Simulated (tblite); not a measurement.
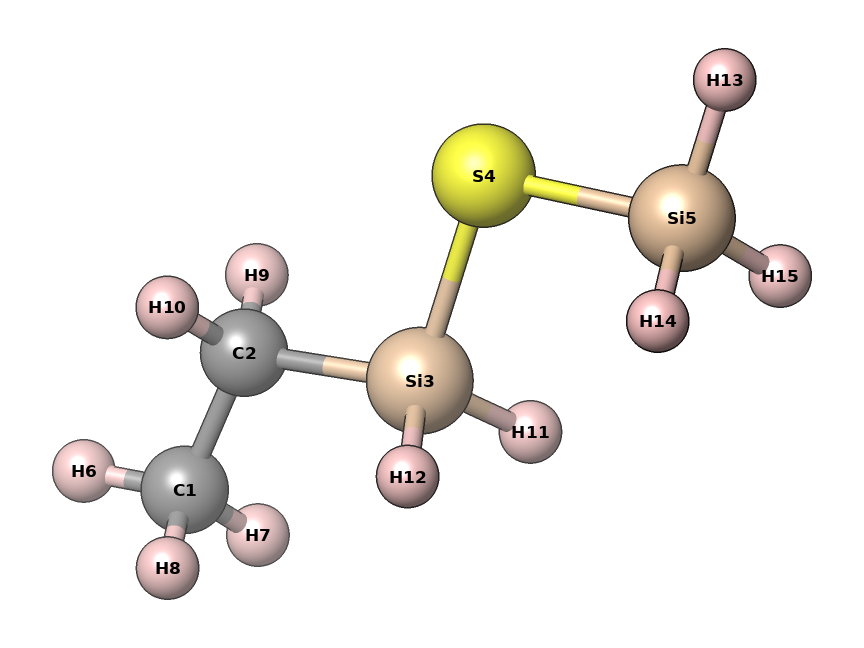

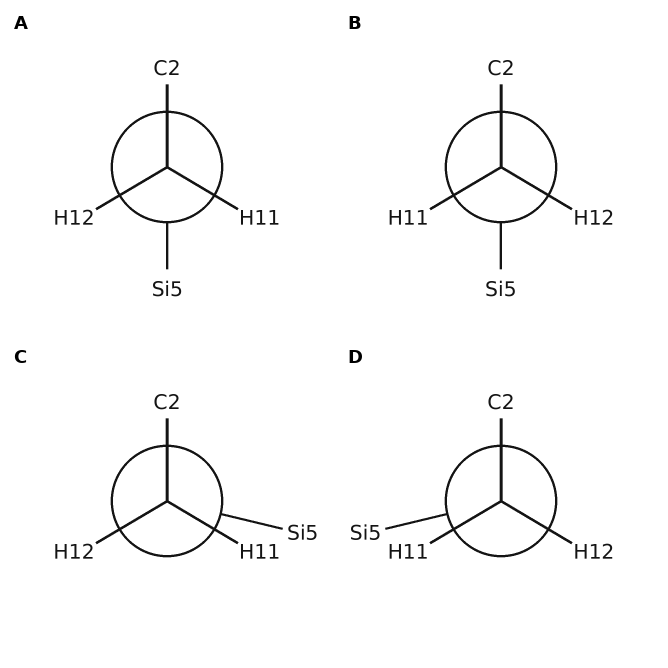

Distant atoms are faded towards the background colour. Bonds that would overlap in a projection are set slightly apart. Computed geometry: GFN2-xTB optimisation. A GFN2-xTB frequency run at this geometry shows a minimum.

> Which Newman projection shows the view along Si3–S4, with Si3 in front?

B. The torsion angle C2–Si3–S4–Si5 is 180°, antiperiplanar (anti).

Time and hardware: the GFN2-xTB harmonic vibrations run behind this (15 atoms in its input) took 1.8 s of wall time on one thread of Intel Xeon at 2.5 GHz, with a peak memory of 0.18 GiB. The host was shared with other jobs.
